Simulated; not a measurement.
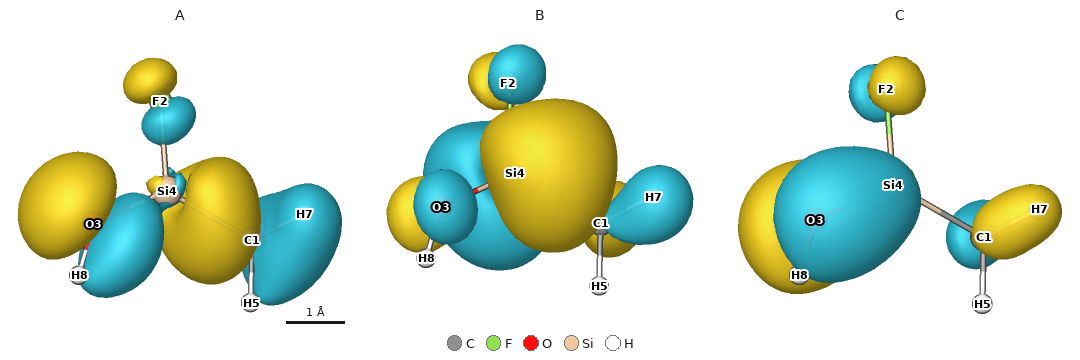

CH$_{4}$FOSi (SMILES C[Si+](O)F) (charge +1). Three frontier orbitals at ±0.1 Å⁻³ᐟ² (yellow and cyan are the two phases), in no order.

Geometry: r2SCAN-D4/def2-SVP.

Level of theory: isolated molecule in a Gaussian basis; Kohn-Sham density functional theory, functional PBE0.

Input file:

```
crystal:
  periodic: [false, false, false]
  atoms:
    - symbol: C
      position_ang: [-0.358701, 0.922461, 1.945068]
    - symbol: F
      position_ang: [-0.899637, -1.344222, 3.675342]
    - symbol: O
      position_ang: [-1.970509, -1.620536, 1.320022]
    - symbol: Si
      position_ang: [-1.104006, -0.692908, 2.259486]
    - symbol: H
      position_ang: [-0.565297, 1.285436, 0.927424]
    - symbol: H
      position_ang: [-0.745958, 1.642332, 2.688756]
    - symbol: H
      position_ang: [0.732217, 0.846363, 2.104439]
    - symbol: H
      position_ang: [-2.282480, -1.535871, 0.405531]
basis:
  gaussian:
    orbitals: def2-TZVPD
total_charge: 1
hamiltonian:
  xc: {name: PBE0}
output: {forces: true, orbitals: {seedname: orbitals}}
```

Launched as:

```sh
dft run input.yaml --threads 1 --pin off --max-ram 2610MiB --events-out events.jsonl --progress --plain --runs-dir runs
```

Which picture is the HOMO−1, the HOMO and the LUMO?

C is the HOMO−1 (−17.03 eV). Its weight (Hirshfeld) is mainly on O3 (about 75 %); largely a lone pair of O3. A is the HOMO (−16.56 eV). By Hirshfeld shares it lies mainly on O3 (about 40 %), C1 (about 25 %) and Si4 (about 15 %). B is the LUMO (−7.28 eV). Its weight (Hirshfeld) is mainly on Si4 (about 65 %), O3 (about 10 %), C1 (about 10 %) and F2 (about 5 %).

What is the HOMO–LUMO gap?

9.28 eV between the orbital energies.

The run behind this (8 atoms in its input) took 16 s of wall time on one thread of AMD EPYC (Zen 3). The host was shared, so the time is rough. The program was a development build.
